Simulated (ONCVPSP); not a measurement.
# Pseudopotential generation for Re: ONCV, PBEsol

Do these settings give a usable potential? It is generated, then checked for transferability, scattering, ghosts and hardness.

Program: ONCVPSP 4.0.1.1 (patched build). Reference atom: PBEsol, scalar-relativistic, spherical and spin-unpolarised. All values are calculated.

## Step 1: Settings

Typed settings, in words:

```json
{
 "element": "rhenium (Re, Z = 75)",
 "type": "optimised norm-conserving Vanderbilt (ONCV)",
 "frozen core": "[Kr] 4d10",
 "valence charge": "29",
 "reference configuration": "4f14 5s2 5p6 5d5 6s2",
 "partial waves": "5s+6s: rc 1.65 bohr, ncon 4, nbas 7, qcut 5.8 1/bohr, 2 projectors; 5p: rc 1.35 bohr, ncon 4, nbas 7, qcut 6.1 1/bohr, 1 projector; 5d: rc 2.60 bohr, ncon 4, nbas 9, qcut 5.8 1/bohr, 2 projectors, debl 2.1 Ha; 4f: rc 1.05 bohr, ncon 5, nbas 10, qcut 19.6 1/bohr, 2 projectors, debl 2.5 Ha",
 "local potential": "polynomial inside 1.00 bohr (lpopt 5, dvloc0 3 Ha)",
 "core correction": "Teter function, fcfact 2.5, rcfact 1.3"
}
```

## Step 2: Generating the potential

Input file Re.dat:

```
# ATOM AND REFERENCE CONFIGURATION
# atsym  z   nc   nv     iexc    psfile
  Re 75.00    9    5  -116133      upf
#
#   n    l    f
    1    0    2.00
    2    0    2.00
    2    1    6.00
    3    0    2.00
    3    1    6.00
    3    2   10.00
    4    0    2.00
    4    1    6.00
    4    2   10.00
    4    3   14.00
    5    0    2.00
    5    1    6.00
    5    2    5.00
    6    0    2.00
#
# PSEUDOPOTENTIAL AND OPTIMIZATION
# lmax
    3
#
#   l,   rc,      ep,       ncon, nbas, qcut
    0    1.65    0.00    4    7    5.80
    1    1.35    0.00    4    7    6.10
    2    2.60    0.00    4    9    5.80
    3    1.05    0.00    5   10   19.60
#
# LOCAL POTENTIAL
# lloc, lpopt,  rc(5),   dvloc0
    4    5    1.00    3.00
#
# VANDERBILT-KLEINMAN-BYLANDER PROJECTORs
# l, nproj, debl
    0    2    0.90
    1    1    0.80
    2    2    2.10
    3    2    2.50
#
# MODEL CORE CHARGE
# icmod, fcfact, rcfact
    3    2.50    1.30
#
# LOG DERIVATIVE ANALYSIS
# epsh1, epsh2, depsh
   -5.00    5.00    0.04
#
# OUTPUT GRID
# rlmax, drl
    6.00    0.01
#
# TEST CONFIGURATIONS
# ncnf
    4
# nvcnf
#   n    l    f
    5
    4    3   14.00
    5    0    2.00
    5    1    6.00
    5    2    5.00
    6    0    1.00
#
    5
    4    3   14.00
    5    0    2.00
    5    1    6.00
    5    2    5.00
    6    0    0.00
#
    5
    4    3   14.00
    5    0    2.00
    5    1    6.00
    5    2    4.00
    6    0    0.00
#
    5
    4    3   14.00
    5    0    2.00
    5    1    5.00
    5    2    5.00
    6    0    2.00
#
```

Run with:

```
$ oncvpsp.x < Re.dat > Re.out
```

The output, Re.out (without the consistency checks and plot data):

```text
ONCVPSP  (Optimized Norm-Conservinng Vanderbilt PSeudopotential)
scalar-relativistic version 4.0.1.1, modified

#   n    l    f        energy (Ha)
    1    0    2.00    -2.6327733E+03
    2    0    2.00    -4.5648140E+02
    2    1    6.00    -3.9837527E+02
    3    0    2.00    -1.0567574E+02
    3    1    6.00    -8.8545952E+01
    3    2   10.00    -6.9129494E+01
    4    0    2.00    -2.2040943E+01
    4    1    6.00    -1.6422504E+01
    4    2   10.00    -9.3772899E+00
    4    3   14.00    -1.5561637E+00
    5    0    2.00    -3.1344368E+00
    5    1    6.00    -1.7283883E+00
    5    2    5.00    -1.9840145E-01
    6    0    2.00    -2.1979029E-01

Reference configufation results
  iterations    30
  all-electron total energy (Ha)   -1.66873825D+04

Begin loop to  construct optimized pseudo wave functions
and semi-local pseudopoentials for all angular momenta

Calculating optimized projector #   1

 for l=   0

    Fraction of norm inside rc  0.950550
    Optimizing pswf for qcut=   5.81 a_B^-1,  ecut=  16.86 Ha
    Residual kinetic energy error=  5.65D-04 Ha

    Energy error per electron        Cutoff
         Ha          eV             Ha
         0.01000     0.27211       11.25
         0.00100     0.02721       15.90
         0.00010     0.00272       40.66
         0.00001     0.00027       52.79

Calculating optimized projector #   2

 for l=   0

    Fraction of norm inside rc  0.063333
    Optimizing pswf for qcut=   5.81 a_B^-1,  ecut=  16.86 Ha
    Residual kinetic energy error=  4.93D-04 Ha

    Energy error per electron        Cutoff
         Ha          eV             Ha
         0.01000     0.27211        8.43
         0.00100     0.02721       15.41
         0.00010     0.00272       30.44
         0.00001     0.00027       57.16

Calculating optimized projector #   1

 for l=   1

    Fraction of norm inside rc  0.678484
    Optimizing pswf for qcut=   6.09 a_B^-1,  ecut=  18.57 Ha
    Residual kinetic energy error=  7.79D-03 Ha

    Energy error per electron        Cutoff
         Ha          eV             Ha
         0.01000     0.27211       17.08
         0.00100     0.02721       66.86
         0.00010     0.00272       82.33
         0.00001     0.00027      113.43

   Wellstate for l =  2  n =  7
     eigenvalue =   1.9016
     asymptotic potential =   2.4016
     half-point radius =  4.1605

Calculating optimized projector #   1

 for l=   2

    Fraction of norm inside rc  0.816656
    Optimizing pswf for qcut=   5.80 a_B^-1,  ecut=  16.82 Ha
    Residual kinetic energy error=  1.21D-06 Ha

    Energy error per electron        Cutoff
         Ha          eV             Ha
         0.01000     0.27211        9.47
         0.00100     0.02721       11.96
         0.00010     0.00272       13.80
         0.00001     0.00027       15.65

Calculating optimized projector #   2

 for l=   2

    Fraction of norm inside rc  0.293092
    Optimizing pswf for qcut=   5.80 a_B^-1,  ecut=  16.82 Ha
    Residual kinetic energy error=  1.22D-05 Ha

    Energy error per electron        Cutoff
         Ha          eV             Ha
         0.01000     0.27211       11.05
         0.00100     0.02721       13.42
         0.00010     0.00272       15.42
         0.00001     0.00027       17.62

   Wellstate for l =  3  n =  5
     eigenvalue =   0.9438
     asymptotic potential =   1.4438
     half-point radius =  3.6302

Calculating optimized projector #   1

 for l=   3

    Fraction of norm inside rc  0.932453
    Optimizing pswf for qcut=  19.61 a_B^-1,  ecut= 192.27 Ha
    Residual kinetic energy error=  5.19D-07 Ha

    Energy error per electron        Cutoff
         Ha          eV             Ha
         0.01000     0.27211      135.88
         0.00100     0.02721      154.30
         0.00010     0.00272      167.94
         0.00001     0.00027      179.16

Calculating optimized projector #   2

 for l=   3

    Fraction of norm inside rc  0.018300
    Optimizing pswf for qcut=  19.61 a_B^-1,  ecut= 192.27 Ha
    Residual kinetic energy error=  1.39D-07 Ha

    Energy error per electron        Cutoff
         Ha          eV             Ha
         0.01000     0.27211      107.57
         0.00100     0.02721      133.88
         0.00010     0.00272      154.47
         0.00001     0.00027      170.03

Construct Vanderbilt / Kleinmman-Bylander projectors

B matrix Hermiticity error, ll=   0
   1   2    4.2009E-04

  Orthonormal projector coefficients  1.4881E+01  2.4945E+00

B matrix Hermiticity error, ll=   2
   1   2   -1.8674E-04

  Orthonormal projector coefficients  5.5837E+00 -8.9704E-01

B matrix Hermiticity error, ll=   3
   1   2    4.4541E-04

  Orthonormal projector coefficients -3.8570E+01 -1.1737E+01

Model core correction analysis
  based on d2Exc/dn_idn_j

d2excae - all-electron derivatives

   -2.610248D-02   -1.142576D-02   -8.030475D-03   -2.865657D-03
   -8.720110D-04
   -1.142562D-02   -2.811678D-02   -2.456001D-02   -1.121933D-02
   -1.683437D-03
   -8.030395D-03   -2.456004D-02   -2.448967D-02   -1.464271D-02
   -2.666980D-03
   -2.865642D-03   -1.121939D-02   -1.464273D-02   -1.755340D-02
   -1.203430D-02
   -8.720094D-04   -1.683427D-03   -2.666860D-03   -1.203236D-02
   -2.372784D-02

d2excps - pseudofunction derivatives with no core correction

   -4.799409D-02   -2.079080D-02   -1.124066D-02   -2.781533D-03
   -1.656167D-03
   -2.079093D-02   -2.575775D-02   -2.340835D-02   -1.050719D-02
   -1.618412D-03
   -1.124064D-02   -2.340825D-02   -2.521334D-02   -1.479071D-02
   -2.570650D-03
   -2.781528D-03   -1.050719D-02   -1.479071D-02   -1.831207D-02
   -1.210308D-02
   -1.656185D-03   -1.618311D-03   -2.570525D-03   -1.210115D-02
   -2.372148D-02

rms 2nd derivative error    5.241842E-03

rmatch, rhocmatch    0.5619  108.3795

Teter function model core charge with specified parameters

d2excps - pseudofunction derivatives with core correction

   -3.757411D-02   -1.754213D-02   -1.026427D-02   -2.679973D-03
   -1.345158D-03
   -1.754210D-02   -2.436661D-02   -2.296028D-02   -1.046204D-02
   -1.486628D-03
   -1.026421D-02   -2.296018D-02   -2.505184D-02   -1.478465D-02
   -2.527272D-03
   -2.679963D-03   -1.046204D-02   -1.478465D-02   -1.831834D-02
   -1.209743D-02
   -1.345163D-03   -1.486607D-03   -2.527147D-03   -1.209550D-02
   -2.370926D-02

rms 2nd derivative error    3.087471E-03

Pseudoatom total energy -397.755590

Diagnostic tests using Vanderbilt-Kleinman-Bylander pseudopotentials
  1 or more projectors used as specified by nproj input data

   l    rcore       rmatch      e in        delta e   norm test  slope test

   0   1.6592610   1.7096397  -3.1344368   0.0000020   1.0002108   1.0001995
   0   1.6592610   1.7096397  -0.2197903   0.0000047   1.0000494   1.0000421

   1   1.3538899   1.3949969  -1.7283883  -0.0000220   0.9999948   1.0000218

   2   2.6143350   2.6937118  -0.1984014  -0.0000009   1.0000587   1.0000623
   2   2.6143350   2.6937118   1.9015986   0.0000163   1.0000949   1.0000949

   3   1.0530965   1.0850708  -1.5561637  -0.0000171   1.0005483   1.0005790
   3   1.0530965   1.0850708   0.9438363   0.0001097   1.0006909   1.0006909

 Testing for bound ghosts
   n   l    E NL Schr. Eq   E Basis Diag.   E Cutoff

   1   0       -3.134435       -3.134431     69.22
   2   0       -0.219786       -0.170194     69.22

   2   1       -1.728410       -1.728028     84.30

   3   2       -0.198402       -0.198217     64.93

   4   3       -1.556181       -1.555902    551.78

 Testing for highly-localized positive-energy ghosts
       l    <radius>/rc     E Basis Diag.   E Cutoff

       0        0.645537        2.125959     69.22  WARNING - GHOST(+)

Test configuration 0

   n   l     f        eae           eps        diff
   1   0  2.0000-2632.77327382
   2   0  2.0000 -456.48140006
   2   1  6.0000 -398.37526985
   3   0  2.0000 -105.67574444
   3   1  6.0000  -88.54595182
   3   2 10.0000  -69.12949373
   4   0  2.0000  -22.04094330
   4   1  6.0000  -16.42250364
   4   2 10.0000   -9.37728986
   4   3 14.0000   -1.55616369   -1.55618084   -1.71D-05
   5   0  2.0000   -3.13443680   -3.13443481    1.98D-06
   5   1  6.0000   -1.72838830   -1.72841032   -2.20D-05
   5   2  5.0000   -0.19840145   -0.19840236   -9.07D-07
   6   0  2.0000   -0.21979029   -0.21978556    4.73D-06

    Total energies and differences
      AE_ref= -1.66873825D+04  AE_tst= -1.66873825D+04  dif=  0.00D+00
      PS_ref= -3.97755590D+02  PS_tst= -3.97755590D+02  dif=  3.86D-09
      PSP excitation error= -3.86D-09

Test configuration 1

   n   l     f        eae           eps        diff
   1   0  2.0000-2633.06096164
   2   0  2.0000 -456.76697682
   2   1  6.0000 -398.66090924
   3   0  2.0000 -105.96163718
   3   1  6.0000  -88.83184712
   3   2 10.0000  -69.41522810
   4   0  2.0000  -22.32698206
   4   1  6.0000  -16.70850695
   4   2 10.0000   -9.66318021
   4   3 14.0000   -1.84202945   -1.84589681   -3.87D-03
   5   0  2.0000   -3.42070471   -3.42230089   -1.60D-03
   5   1  6.0000   -2.01558219   -2.01614123   -5.59D-04
   5   2  5.0000   -0.47732591   -0.47747034   -1.44D-04
   6   0  1.0000   -0.46779349   -0.46783085   -3.74D-05

    Total energies and differences
      AE_ref= -1.66873825D+04  AE_tst= -1.66870410D+04  dif=  3.42D-01
      PS_ref= -3.97755590D+02  PS_tst= -3.97413948D+02  dif=  3.42D-01
      PSP excitation error= -1.29D-04

Test configuration 2

   n   l     f        eae           eps        diff
   1   0  2.0000-2633.38886890
   2   0  2.0000 -457.09201670
   2   1  6.0000 -398.98604385
   3   0  2.0000 -106.28677666
   3   1  6.0000  -89.15699144
   3   2 10.0000  -69.74020279
   4   0  2.0000  -22.65221654
   4   1  6.0000  -17.03369353
   4   2 10.0000   -9.98821076
   4   3 14.0000   -2.16689265   -2.17595604   -9.06D-03
   5   0  2.0000   -3.74530293   -3.74916520   -3.86D-03
   5   1  6.0000   -2.34027928   -2.34169552   -1.42D-03
   5   2  5.0000   -0.78814568   -0.78856653   -4.21D-04

    Total energies and differences
      AE_ref= -1.66873825D+04  AE_tst= -1.66864403D+04  dif=  9.42D-01
      PS_ref= -3.97755590D+02  PS_tst= -3.96812960D+02  dif=  9.43D-01
      PSP excitation error= -4.70D-04

Test configuration 3

   n   l     f        eae           eps        diff
   1   0  2.0000-2633.88196057
   2   0  2.0000 -457.58693266
   2   1  6.0000 -399.48097389
   3   0  2.0000 -106.77896430
   3   1  6.0000  -89.64918747
   3   2 10.0000  -70.23290209
   4   0  2.0000  -23.14361721
   4   1  6.0000  -17.52513951
   4   2 10.0000  -10.47974135
   4   3 14.0000   -2.65739044   -2.66024446   -2.85D-03
   5   0  2.0000   -4.22898858   -4.22991113   -9.23D-04
   5   1  6.0000   -2.81395529   -2.81379921    1.56D-04
   5   2  4.0000   -1.21597007   -1.21482999    1.14D-03

    Total energies and differences
      AE_ref= -1.66873825D+04  AE_tst= -1.66854423D+04  dif=  1.94D+00
      PS_ref= -3.97755590D+02  PS_tst= -3.95814973D+02  dif=  1.94D+00
      PSP excitation error= -4.19D-04

Test configuration 4

   n   l     f        eae           eps        diff
   1   0  2.0000-2633.30496573
   2   0  2.0000 -456.99477456
   2   1  6.0000 -398.89031828
   3   0  2.0000 -106.18085047
   3   1  6.0000  -89.05127200
   3   2 10.0000  -69.63470480
   4   0  2.0000  -22.54606565
   4   1  6.0000  -16.92786799
   4   2 10.0000   -9.88214947
   4   3 14.0000   -2.05631117   -2.06214823   -5.84D-03
   5   0  2.0000   -3.60626012   -3.61253272   -6.27D-03
   5   1  5.0000   -2.18095482   -2.18442130   -3.47D-03
   5   2  5.0000   -0.58590949   -0.58468852    1.22D-03
   6   0  2.0000   -0.51543072   -0.51591087   -4.80D-04

    Total energies and differences
      AE_ref= -1.66873825D+04  AE_tst= -1.66854365D+04  dif=  1.95D+00
      PS_ref= -3.97755590D+02  PS_tst= -3.95805849D+02  dif=  1.95D+00
      PSP excitation error= -3.81D-03
```

Run time: 8 s. Hardware: 1 thread of Neoverse-N1, shared host.

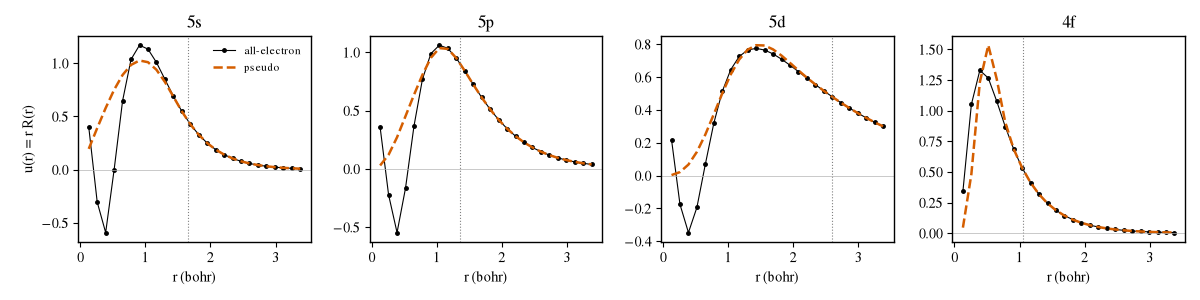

All-electron and pseudo partial waves (5s, 5p, 5d, 4f), with the matching radii dotted. The curves join 26 sampled radii, too few to resolve the innermost nodes.

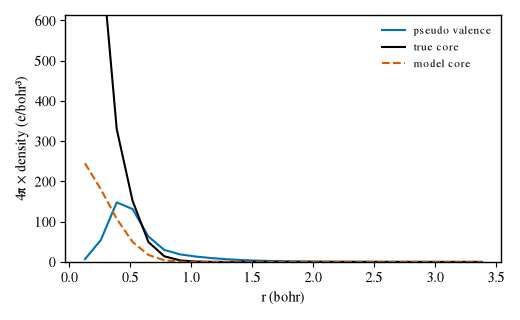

Valence density, true core and model core. The true core is left out near the nucleus, where the program caps it.

## Step 3: The configuration tests of the same run

The tests as a table, with energies relative to 4f14 5s2 5p6 5d5 6s2.

```tsv
valence configuration	charge	ΔE all-electron (eV)	error AE − PS (meV)
4f14 5s2 5p6 5d5 6s1	+1	9.293	-3.5
4f14 5s2 5p6 5d5 6s0	+2	25.637	-13
4f14 5s2 5p6 5d4 6s0	+3	52.795	-11
4f14 5s2 5p5 5d5 6s2	+1	52.951	-104
```

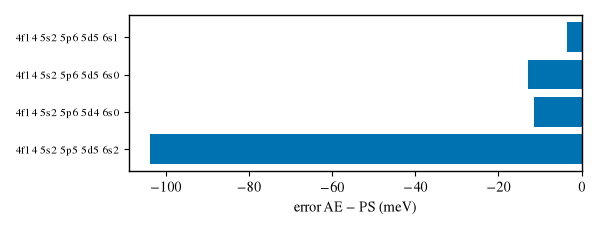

Error of the potential in each test configuration.

## Step 4: Logarithmic derivatives

Taken from the files of the generation run. The phase is arctan(r·R′/R) of the radial function R, unwrapped, with energies in Ha. A pole is an energy at which the radial function vanishes at the test radius. The pseudo phase is shifted by a multiple of π to meet the all-electron one at the reference energy. Levels narrower than the energy grid can be missing from the poles. The last column is the largest difference on the grid between −0.5 and +0.5 Ha.

| channel | radius (bohr) | reference (Ha) | poles AE | poles PS | window around the reference with phases within 0.05 rad (Ha) | largest difference near zero (rad) |
| --- | --- | --- | --- | --- | --- | --- |
| s | 1.68 | -0.22 | -2.69 | -2.69, 2.19 | below 1.5 | 0.001 |
| p | 1.37 | -1.73 | 0.82 | 0.54 | below 1.2 | 0.018 |
| d | 2.65 | -0.20 | 0.06, 3.19 | 0.06, 3.20 | below 4.7 | 0.001 |
| f | 1.07 | -1.56 | -0.88 | -0.88 | the whole range | 0.000 |

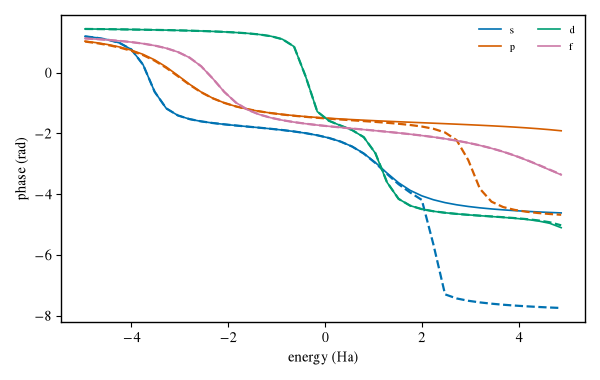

All-electron (solid) and pseudo (dashed) phases against energy.

## Step 5: Convergence and ghost test

Read off the output, the cutoffs (Ha) at which the residual kinetic energy of the hardest occupied pseudo-wave falls to 1 and 0.1 mHa per electron: 154 Ha and 168 Ha.

The program's own ghost test: no bound ghost flagged; GHOST(+) flagged for s at 57.9 eV.

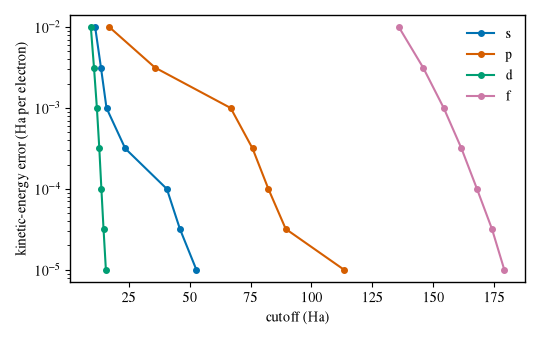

Convergence profile of the first projector's wave in each channel.

## Step 6: Outcome

```
                                                quantity                               value
  cutoffs for 1 and 0.1 mHa per electron, occupied waves                   154 Ha and 168 Ha
                                            bound ghosts                          none found
                                          GHOST(+) flags                          s at 58 eV
                            largest test error (AE − PS)  -104 meV, for 4f14 5s2 5p5 5d5 6s2
largest phase difference near zero energy, channels read                           0.018 rad
 rms error of d²Exc/dn², without and with the model core                   5.24 and 3.09 mHa
```

What this shows: The worst unpolarised test, 4f14 5s2 5p5 5d5 6s2, is off by 104 meV on 53.0 eV; by total energies transferability rates as fair for so large an energy. That test lies far up in energy; among those under 40 eV, nearer to bonding, the largest error is 13 meV. It counts as very hard, with 154 Ha needed at the looser tolerance. At the looser tolerance the 4f wave is the slowest; 5p needs 67 Ha. No bound ghost shows below the valence levels. Near zero energy the phases of the channels with partial waves agree within 0.018 rad. In the p channel the atom's pole at 0.82 Ha sits lower, at 0.54 Ha, in the pseudo curve. The program also flags highly localised states, GHOST(+) (s).
